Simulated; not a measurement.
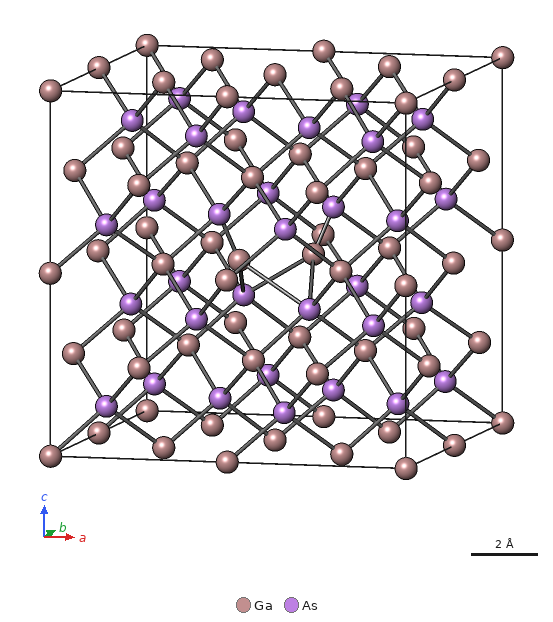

Figure 1. The structure as given in the input (ball-and-stick view of the cell of the calculation, seen slightly off an axis).

## Geometry relaxation, with input and output: Ga₃₃As₃₂ (charge +3) (part 1 of 3)

- system: Ga₃₃As₃₂ (defect cell, 65 atoms in the cell, total charge +3)
- method: DFT, PBEsol, PAW, plane waves

## The program's output
```
Pseudopotentials: kind: paw
Functional definition: PBEsol
  exchange = pbesol_x
  correlation = pbesol_c
Crystal: 65 atoms, lattice volume = 1450.572 Å³
Basis set: ecut = 420 eV, 28353 PW (Γ), exchange–correlation on 160×160×160 points (8 copies of the dense FFT grid, shifted against one another)
Bands: 545, of which v1, the nominal top of the filled ones, is band 453 counted from 1 (452 counted from 0)
Symmetry: 1 space group operations
k-points: 1
Non-local potential: Ga, projectors of the file, l = 0: 2, l = 1: 2, l = 2: 3, l = 3: 1
Non-local potential: As, projectors of the file, l = 0: 2, l = 1: 2, l = 2: 3, l = 3: 1
PAW form: soft (Blöchl's): semilocal exchange-correlation on the pseudo side does not see the compensation charge
PAW frozen core: Ga, regenerated for the run's functional, and the local potential with it (the file was generated under x = pbe(κ = 0.804, μ = 0.2195149727645171), c = pbe(β = 0.06672455060314922))
PAW frozen core: As, regenerated for the run's functional, and the local potential with it (the file was generated under x = pbe(κ = 0.804, μ = 0.2195149727645171), c = pbe(β = 0.06672455060314922))
PAW one-centre angular grid: Ga, 590 points (default); XC on 64 Gauss nodes
PAW one-centre angular grid: As, 590 points (default); XC on 64 Gauss nodes
Initial density: superposition of atomic densities (chi_scale 0.1, normalization cell)
Starting moments: Σ|m| = 1.998 μB on 6 of 65 sites
Initial wavefunctions: pseudopotential atomic-orbital guess
Functional: x = pbesol(κ = 0.804, μ = 0.12345679012345678), c = pbesol(β = 0.046)
iter 1 solved again at ethr=2.97e-3 eV; its pass at ethr=3.10e-3 eV (dr2=2.69e1 eV) is discarded
SCF iter   1: F=—  HF=-277575.078672 eV  |F-HF|=—  |Δ(HF+E_count)|=         —  Δρ=2.23e-2 (↑2.19e-2 ↓2.23e-2)  dr2=2.69e1  dr2_m=1.00e0  M=0.000 μB ∫|m|=0.156 μB  β_m=0.30  ethr=2.97e-3  ⟨swp⟩=1.0  Hψ=5452  notcnv=0
preconditioner: auto → Resta (q_TF=auto, 2.522 Å⁻¹)  ε∞=3.7  [insulator: Δε(μ)=0.894 eV  Ē_g=14.400 eV  σ=0.010 eV  W_gap=1.00  n_scr=388 (ndim 8)  ℏωp=23.6 eV  f_vac=0.001  D(μ)=0.00/eV (n_scr^D=0)  ε∞_Penn≈3.7]
spin=Collinear: Resta preconditioning applied to the charge; magnetization (m = ρ↑ − ρ↓) channel mixes plain (no charge-response kernel on spin).
SCF iter   2: F=—  HF=-277570.823633 eV  |F-HF|=—  |Δ(HF+E_count)|=    4.26e0  Δρ=1.61e-2 (↑1.57e-2 ↓1.61e-2)  dr2=1.28e1  dr2_m=4.97e-1  M=0.000 μB ∫|m|=0.118 μB  β_m=0.30  ethr=2.97e-3  ⟨swp⟩=2.0  Hψ=1274  notcnv=0
SCF iter   3: F=—  HF=-277567.394827 eV  |F-HF|=—  |Δ(HF+E_count)|=    3.43e0  Δρ=5.72e-3 (↑5.49e-3 ↓5.72e-3)  dr2=1.09e0  dr2_m=2.46e-1  M=0.001 μB ∫|m|=0.111 μB  β_m=0.30  ethr=1.41e-3  ⟨swp⟩=3.0  Hψ=1856  notcnv=0  defer=176
SCF iter   4: F=—  HF=-277567.245607 eV  |F-HF|=—  |Δ(HF+E_count)|=   1.49e-1  Δρ=3.38e-3 (↑3.36e-3 ↓3.38e-3)  dr2=2.00e-1  dr2_m=1.22e-1  M=0.000 μB ∫|m|=0.072 μB  β_m=0.30  ethr=1.20e-4  ⟨swp⟩=4.0  Hψ=1837  notcnv=0  defer=176
SCF iter   5: F=—  HF=-277567.237886 eV  |F-HF|=—  |Δ(HF+E_count)|=   7.72e-3  Δρ=2.46e-3 (↑2.33e-3 ↓2.46e-3)  dr2=7.85e-2  dr2_m=6.06e-2  M=0.000 μB ∫|m|=0.056 μB  β_m=0.30  ethr=2.21e-5  ⟨swp⟩=4.0  Hψ=1852  notcnv=0  defer=174
SCF iter   6: F=—  HF=-277567.258895 eV  |F-HF|=—  |Δ(HF+E_count)|=   2.10e-2  Δρ=1.60e-3 (↑1.50e-3 ↓1.60e-3)  dr2=6.84e-3  dr2_m=3.01e-2  M=0.000 μB ∫|m|=0.042 μB  β_m=0.30  ethr=8.66e-6  ⟨swp⟩=3.0  Hψ=1682  notcnv=0  defer=174
SCF iter   7: F=—  HF=-277567.266594 eV  |F-HF|=—  |Δ(HF+E_count)|=   7.70e-3  Δρ=1.12e-3 (↑1.12e-3 ↓1.03e-3)  dr2=1.21e-3  dr2_m=1.49e-2  M=0.000 μB ∫|m|=0.032 μB  β_m=0.30  ethr=7.55e-7  ⟨swp⟩=2.0  Hψ=1832  notcnv=0  defer=174
Mixer restart at iter 7: flushing history
spin-set hold released at iteration 7 (site moments contracting): the magnetisation degrees of freedom join the quasi-Newton model from the next iteration; the mixer history was flushed
SCF iter   8: F=—  HF=-277567.267699 eV  |F-HF|=—  |Δ(HF+E_count)|=   1.11e-3  Δρ=7.75e-4 (↑7.75e-4 ↓7.39e-4)  dr2=6.71e-4  dr2_m=7.42e-3  M=0.000 μB ∫|m|=0.025 μB  β_m=0.65  ethr=1.33e-7  ⟨swp⟩=2.0  Hψ=1762  notcnv=0  defer=174
SCF iter   9: F=—  HF=-277567.269438 eV  |F-HF|=—  |Δ(HF+E_count)|=   1.74e-3  Δρ=4.87e-5 (↑4.87e-5 ↓3.85e-5)  dr2=1.04e-4  dr2_m=2.10e-6  M=0.000 μB ∫|m|=0.004 μB  β_m=0.57  ethr=7.41e-8  ⟨swp⟩=2.0  Hψ=1662  notcnv=0  defer=174
SCF iter  10: F=—  HF=-277567.269404 eV  |F-HF|=—  |Δ(HF+E_count)|=   3.39e-5  Δρ=1.84e-5 (↑1.84e-5 ↓1.82e-5)  dr2=2.27e-5  dr2_m=8.50e-7  M=0.000 μB ∫|m|=0.003 μB  β_m=0.69  ethr=1.14e-8  ⟨swp⟩=3.0  Hψ=1929  notcnv=0  defer=174
SCF iter  11: F=-277567.269438 eV  HF=-277567.269431 eV  |F-HF|=7.66e-6  |Δ(HF+E_count)|=   2.69e-5  Δρ=9.61e-6 (↑9.61e-6 ↓9.14e-6)  dr2=8.18e-6  dr2_m=1.40e-7  M=0.000 μB ∫|m|=0.001 μB  ethr=2.48e-9  ⟨swp⟩=11.0  Hψ=5410  notcnv=0
WARN: the starting moments were not kept: the SCF closed with an absolute magnetisation of 1.2e-3 μB, where they sum to 1.998 μB in size (6 sites). That is at most 0.1 of that sum. Measured as dr2_m measures the in/out step, that magnetisation stands 1.5e-8 eV from none, at or under the dr2_threshold of 2.3e-5 eV: it is no larger than a step whose dr2_m would equal this threshold. The system may h
SCF 1 converged in 11 iterations: F = -277567.269438 eV  dr2 = 8.18e-6
  greatest PAW one-centre occupation: 1.000 electrons in one spin orbital (limit 2), on the As atom at site 42 (counted from 0), in its partial waves of l = 2
relax step   1: F+E_penalty+E_count = -277567.26943824 eV  Δ(F+E_penalty+E_count) = +0.000e0 eV  max|allowed force component| = 3.685e1 eV/Å  Δτ_max = 0.0000 Å  (11 SCF iters, dr2 threshold 2.25e-5 eV, accepted)
Initial density: handed on by an earlier stage of this run
Starting moments: Σ|m| = 1.998 μB on 6 of 65 sites; this step starts from the density that it was given
Initial wavefunctions: those handed on with the density
iter 1 solved again at ethr=6.91e-5 eV; its pass at ethr=3.10e-3 eV (dr2=6.26e-1 eV) is discarded
SCF iter   1: F=—  HF=-277581.438643 eV  |F-HF|=—  |Δ(HF+E_count)|=         —  Δρ=6.40e-3 (↑3.27e-3 ↓6.40e-3)  dr2=6.28e-1  dr2_m=1.84e-1  M=0.000 μB ∫|m|=0.053 μB  β_m=0.30  ethr=6.91e-5  ⟨swp⟩=1.0  Hψ=3805  notcnv=0  defer=174
preconditioner: auto → Resta (q_TF=auto, 2.522 Å⁻¹)  ε∞=3.7  [insulator: Δε(μ)=0.236 eV  Ē_g=14.491 eV  σ=0.010 eV  W_gap=1.00  n_scr=388 (ndim 8)  ℏωp=23.6 eV  f_vac=0.077  D(μ)=0.00/eV (n_scr^D=0)  ε∞_Penn≈3.7]
spin=Collinear: Resta preconditioning applied to the charge; magnetization (m = ρ↑ − ρ↓) channel mixes plain (no charge-response kernel on spin).
SCF iter   2: F=—  HF=-277581.391549 eV  |F-HF|=—  |Δ(HF+E_count)|=   4.71e-2  Δρ=4.47e-3 (↑2.25e-3 ↓4.47e-3)  dr2=2.52e-1  dr2_m=9.19e-2  M=0.000 μB ∫|m|=0.041 μB  β_m=0.59  ethr=6.91e-5  ⟨swp⟩=3.0  Hψ=1834  notcnv=0  defer=174
SCF iter   3: F=—  HF=-277581.388360 eV  |F-HF|=—  |Δ(HF+E_count)|=   3.19e-3  Δρ=5.99e-4 (↑3.54e-4 ↓5.99e-4)  dr2=1.17e-2  dr2_m=1.50e-3  M=0.000 μB ∫|m|=0.011 μB  β_m=0.59  ethr=2.79e-5  ⟨swp⟩=3.0  Hψ=1842  notcnv=0  defer=174
SCF iter   4: F=—  HF=-277581.387765 eV  |F-HF|=—  |Δ(HF+E_count)|=   5.94e-4  Δρ=1.53e-4 (↑1.43e-4 ↓1.53e-4)  dr2=1.07e-3  dr2_m=4.61e-5  M=0.000 μB ∫|m|=0.006 μB  β_m=0.73  ethr=1.29e-6  ⟨swp⟩=2.0  Hψ=2006  notcnv=0  defer=174
SCF iter   5: F=—  HF=-277581.388143 eV  |F-HF|=—  |Δ(HF+E_count)|=   3.78e-4  Δρ=7.21e-5 (↑7.21e-5 ↓7.17e-5)  dr2=3.74e-4  dr2_m=1.64e-6  M=0.000 μB ∫|m|=0.002 μB  β_m=0.71  ethr=1.18e-7  ⟨swp⟩=2.0  Hψ=1832  notcnv=0  defer=174
the starting moments were not kept: the SCF closed with an absolute magnetisation of 8.8e-4 μB, where they sum to 1.998 μB in size (6 sites). That is at most 0.1 of that sum. Measured as dr2_m measures the in/out step, that magnetisation stands 1.1e-8 eV from none, at or under the dr2_threshold of 1.0e-4 eV: it is no larger than a step whose dr2_m would equal this threshold.
relax step   2: F+E_penalty+E_count = -277581.38807277 eV  Δ(F+E_penalty+E_count) = -1.412e1 eV  max|allowed force component| = 8.033e0 eV/Å  Δτ_max = 0.1948 Å  (6 SCF iters, dr2 threshold 1.00e-4 eV, accepted)
preconditioner: auto → Resta (q_TF=auto, 2.522 Å⁻¹)  ε∞=3.7  [insulator: Δε(μ)=0.340 eV  Ē_g=14.466 eV  σ=0.010 eV  W_gap=1.00  n_scr=388 (ndim 8)  ℏωp=23.6 eV  f_vac=0.076  D(μ)=0.00/eV (n_scr^D=0)  ε∞_Penn≈3.7]
spin=Collinear: Resta preconditioning applied to the charge; magnetization (m = ρ↑ − ρ↓) channel mixes plain (no charge-response kernel on spin).
the starting moments were not kept: the SCF closed with an absolute magnetisation of 3.1e-4 μB, where they sum to 1.998 μB in size (6 sites). That is at most 0.1 of that sum. Measured as dr2_m measures the in/out step, that magnetisation stands 1.7e-9 eV from none, at or under the dr2_threshold of 1.0e-4 eV: it is no larger than a step whose dr2_m would equal this threshold.
relax step   3: F+E_penalty+E_count = -277584.06631155 eV  Δ(F+E_penalty+E_count) = -2.678e0 eV  max|allowed force component| = 2.168e0 eV/Å  Δτ_max = 0.1560 Å  (6 SCF iters, dr2 threshold 1.00e-4 eV, accepted)
preconditioner: auto → Resta (q_TF=auto, 2.522 Å⁻¹)  ε∞=3.7  [insulator: Δε(μ)=0.392 eV  Ē_g=14.453 eV  σ=0.010 eV  W_gap=1.00  n_scr=388 (ndim 8)  ℏωp=23.6 eV  f_vac=0.076  D(μ)=0.00/eV (n_scr^D=0)  ε∞_Penn≈3.7]
spin=Collinear: Resta preconditioning applied to the charge; magnetization (m = ρ↑ − ρ↓) channel mixes plain (no charge-response kernel on spin).
the starting moments were not kept: the SCF closed with an absolute magnetisation of 1.2e-3 μB, where they sum to 1.998 μB in size (6 sites). That is at most 0.1 of that sum. Measured as dr2_m measures the in/out step, that magnetisation stands 3.7e-8 eV from none, at or under the dr2_threshold of 1.0e-4 eV: it is no larger than a step whose dr2_m would equal this threshold.
relax step   4: F+E_penalty+E_count = -277584.44461257 eV  Δ(F+E_penalty+E_count) = -3.783e-1 eV  max|allowed force component| = 5.691e-1 eV/Å  Δτ_max = 0.2000 Å  (5 SCF iters, dr2 threshold 1.00e-4 eV, accepted)
preconditioner: auto → Resta (q_TF=auto, 2.522 Å⁻¹)  ε∞=3.7  [insulator: Δε(μ)=0.309 eV  Ē_g=14.448 eV  σ=0.010 eV  W_gap=1.00  n_scr=388 (ndim 8)  ℏωp=23.6 eV  f_vac=0.076  D(μ)=0.00/eV (n_scr^D=0)  ε∞_Penn≈3.7]
spin=Collinear: Resta preconditioning applied to the charge; magnetization (m = ρ↑ − ρ↓) channel mixes plain (no charge-response kernel on spin).
the starting moments were not kept: the SCF closed with an absolute magnetisation of 9.2e-4 μB, where they sum to 1.998 μB in size (6 sites). That is at most 0.1 of that sum. Measured as dr2_m measures the in/out step, that magnetisation stands 1.5e-8 eV from none, at or under the dr2_threshold of 2.2e-5 eV: it is no larger than a step whose dr2_m would equal this threshold.
relax step   5: F+E_penalty+E_count = -277584.52180386 eV  Δ(F+E_penalty+E_count) = -7.719e-2 eV  max|allowed force component| = 1.485e-1 eV/Å  Δτ_max = 0.2000 Å  (7 SCF iters, dr2 threshold 2.23e-5 eV, accepted)
preconditioner: auto → Resta (q_TF=auto, 2.522 Å⁻¹)  ε∞=3.7  [insulator: Δε(μ)=0.201 eV  Ē_g=14.444 eV  σ=0.010 eV  W_gap=1.00  n_scr=388 (ndim 8)  ℏωp=23.6 eV  f_vac=0.076  D(μ)=0.01/eV (n_scr^D=0)  ε∞_Penn≈3.7]
spin=Collinear: Resta preconditioning applied to the charge; magnetization (m = ρ↑ − ρ↓) channel mixes plain (no charge-response kernel on spin).
the starting moments were not kept: the SCF closed with an absolute magnetisation of 3.5e-4 μB, where they sum to 1.998 μB in size (6 sites). That is at most 0.1 of that sum. Measured as dr2_m measures the in/out step, that magnetisation stands 1.9e-9 eV from none, at or under the dr2_threshold of 1.5e-6 eV: it is no larger than a step whose dr2_m would equal this threshold.
relax step   6: F+E_penalty+E_count = -277584.61362535 eV  Δ(F+E_penalty+E_count) = -9.182e-2 eV  max|allowed force component| = 2.585e-1 eV/Å  Δτ_max = 0.1966 Å  (9 SCF iters, dr2 threshold 1.50e-6 eV, accepted)
preconditioner: auto → Resta (q_TF=auto, 2.522 Å⁻¹)  ε∞=3.7  [insulator: Δε(μ)=0.159 eV  Ē_g=14.440 eV  σ=0.010 eV  W_gap=1.00  n_scr=388 (ndim 8)  ℏωp=23.6 eV  f_vac=0.076  D(μ)=0.12/eV (n_scr^D=0)  ε∞_Penn≈3.7]
spin=Collinear: Resta preconditioning applied to the charge; magnetization (m = ρ↑ − ρ↓) channel mixes plain (no charge-response kernel on spin).
the starting moments were not kept: the SCF closed with an absolute magnetisation of 1.1e-3 μB, where they sum to 1.998 μB in size (6 sites). That is at most 0.1 of that sum. Measured as dr2_m measures the in/out step, that magnetisation stands 2.1e-8 eV from none, at or under the dr2_threshold of 4.5e-6 eV: it is no larger than a step whose dr2_m would equal this threshold.
relax step   7: F+E_penalty+E_count = -277584.74431332 eV  Δ(F+E_penalty+E_count) = -1.307e-1 eV  max|allowed force component| = 2.470e-1 eV/Å  Δτ_max = 0.1955 Å  (8 SCF iters, dr2 threshold 4.55e-6 eV, accepted)
preconditioner: auto → Resta (q_TF=auto, 2.522 Å⁻¹)  ε∞=3.7  [insulator: Δε(μ)=0.146 eV  Ē_g=14.438 eV  σ=0.010 eV  W_gap=1.00  n_scr=388 (ndim 8)  ℏωp=23.6 eV  f_vac=0.076  D(μ)=0.24/eV (n_scr^D=0)  ε∞_Penn≈3.7]
spin=Collinear: Resta preconditioning applied to the charge; magnetization (m = ρ↑ − ρ↓) channel mixes plain (no charge-response kernel on spin).
the starting moments were not kept: the SCF closed with an absolute magnetisation of 3.7e-3 μB, where they sum to 1.998 μB in size (6 sites). That is at most 0.1 of that sum. Measured as dr2_m measures the in/out step, that magnetisation stands 2.2e-7 eV from none, at or under the dr2_threshold of 5.6e-5 eV: it is no larger than a step whose dr2_m would equal this threshold.
relax step   8: F+E_penalty+E_count = -277584.89600526 eV  Δ(F+E_penalty+E_count) = -1.517e-1 eV  max|allowed force component| = 3.294e-1 eV/Å  Δτ_max = 0.1913 Å  (6 SCF iters, dr2 threshold 5.57e-5 eV, accepted)
preconditioner: auto → Resta (q_TF=auto, 2.522 Å⁻¹)  ε∞=3.7  [insulator: Δε(μ)=0.142 eV  Ē_g=14.437 eV  σ=0.010 eV  W_gap=1.00  n_scr=388 (ndim 8)  ℏωp=23.6 eV  f_vac=0.076  D(μ)=0.29/eV (n_scr^D=0)  ε∞_Penn≈3.7]
spin=Collinear: Resta preconditioning applied to the charge; magnetization (m = ρ↑ − ρ↓) channel mixes plain (no charge-response kernel on spin).
the starting moments were not kept: the SCF closed with an absolute magnetisation of 3.3e-3 μB, where they sum to 1.998 μB in size (6 sites). That is at most 0.1 of that sum. Measured as dr2_m measures the in/out step, that magnetisation stands 1.7e-7 eV from none, at or under the dr2_threshold of 9.9e-5 eV: it is no larger than a step whose dr2_m would equal this threshold.
relax step   9: F+E_penalty+E_count = -277585.02026010 eV  Δ(F+E_penalty+E_count) = -1.243e-1 eV  max|allowed force component| = 3.198e-1 eV/Å  Δτ_max = 0.1963 Å  (6 SCF iters, dr2 threshold 9.91e-5 eV, accepted)
preconditioner: auto → Resta (q_TF=auto, 2.522 Å⁻¹)  ε∞=3.7  [insulator: Δε(μ)=0.076 eV  Ē_g=14.441 eV  σ=0.010 eV  W_gap=0.96  n_scr=388 (ndim 8)  ℏωp=23.6 eV  f_vac=0.076  D(μ)=7.98/eV (n_scr^D=26)  ε∞_Penn≈3.7]
spin=Collinear: Resta preconditioning applied to the charge; magnetization (m = ρ↑ − ρ↓) channel mixes plain (no charge-response kernel on spin).
the starting moments were not kept: the SCF closed with an absolute magnetisation of 1.0e-2 μB, where they sum to 1.998 μB in size (6 sites). That is at most 0.1 of that sum. Measured as dr2_m measures the in/out step, that magnetisation stands 1.7e-6 eV from none, at or under the dr2_threshold of 9.6e-5 eV: it is no larger than a step whose dr2_m would equal this threshold.
relax step  10: F+E_penalty+E_count = -277585.04830470 eV  Δ(F+E_penalty+E_count) = -2.804e-2 eV  max|allowed force component| = 1.721e-1 eV/Å  Δτ_max = 0.2000 Å  (7 SCF iters, dr2 threshold 9.63e-5 eV, accepted)
preconditioner: auto → Resta (q_TF=auto, 2.522 Å⁻¹)  ε∞=3.7  [insulator: Δε(μ)=0.285 eV  Ē_g=14.433 eV  σ=0.010 eV  W_gap=1.00  n_scr=388 (ndim 8)  ℏωp=23.6 eV  f_vac=0.075  D(μ)=0.00/eV (n_scr^D=0)  ε∞_Penn≈3.7]
spin=Collinear: Resta preconditioning applied to the charge; magnetization (m = ρ↑ − ρ↓) channel mixes plain (no charge-response kernel on spin).
the starting moments were not kept: the SCF closed with an absolute magnetisation of 5.8e-4 μB, where they sum to 1.998 μB in size (6 sites). That is at most 0.1 of that sum. Measured as dr2_m measures the in/out step, that magnetisation stands 4.9e-9 eV from none, at or under the dr2_threshold of 8.6e-6 eV: it is no larger than a step whose dr2_m would equal this threshold.
```

Timing: a run of the calculation behind this (65 atoms in its input, 3 SCF iterations) needed 29 s of wall time on one NVIDIA H100 GPU, with 4 threads of AMD EPYC 7R13. Launch command: `dft run in.yaml --threads 4 --pin off --max-ram 42750MiB --runs-dir r --events-out ev --progress --plain --backend cuda --devices 0, --max-vram 37GiB`. The host was shared, so the time is rough. The program was a development build.
